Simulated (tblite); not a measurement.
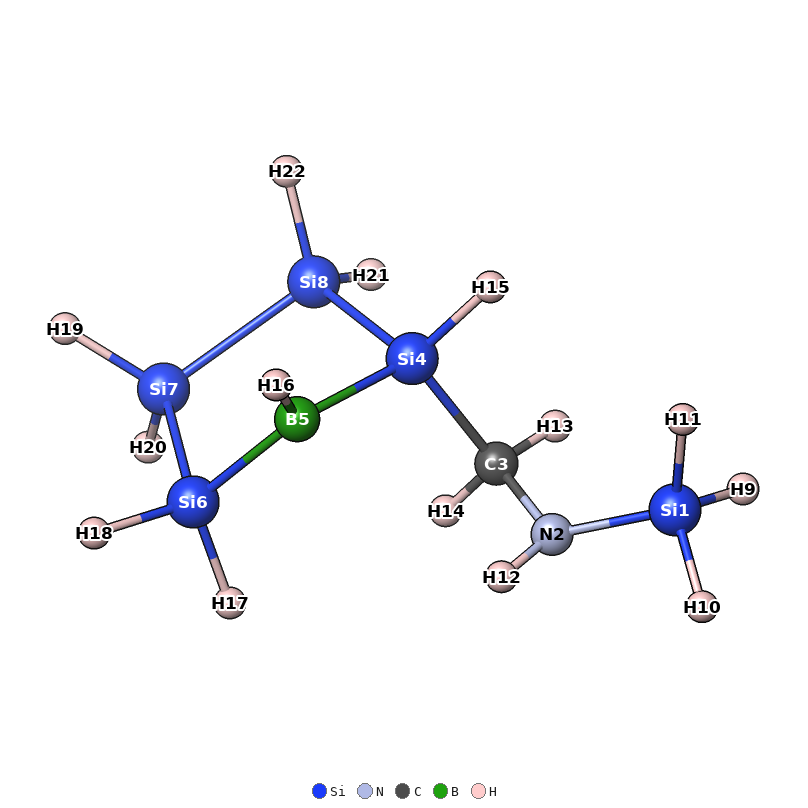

Atoms carry their numbers in the input. Computed geometry: GFN2-xTB optimisation. A GFN2-xTB frequency run at this geometry shows a minimum.

Give the bond lengths. Leave out bonds to hydrogen.

| bond | length (Å) | order |
| --- | --- | --- |
| Si1–N2 | 1.714 | single |
| N2–C3 | 1.447 | single |
| C3–Si4 | 1.931 | single |
| Si4–B5 | 1.951 | single |
| Si4–Si8 | 2.370 | single |
| B5–Si6 | 1.955 | single |
| Si6–Si7 | 2.369 | single |
| Si7–Si8 | 2.340 | single |

Run time: the GFN2-xTB harmonic vibrations run behind this (22 atoms in its input) took 6.9 s on one thread of Intel Xeon at 2.5 GHz, with a peak memory of 0.19 GiB. The host was shared, so the time is rough.
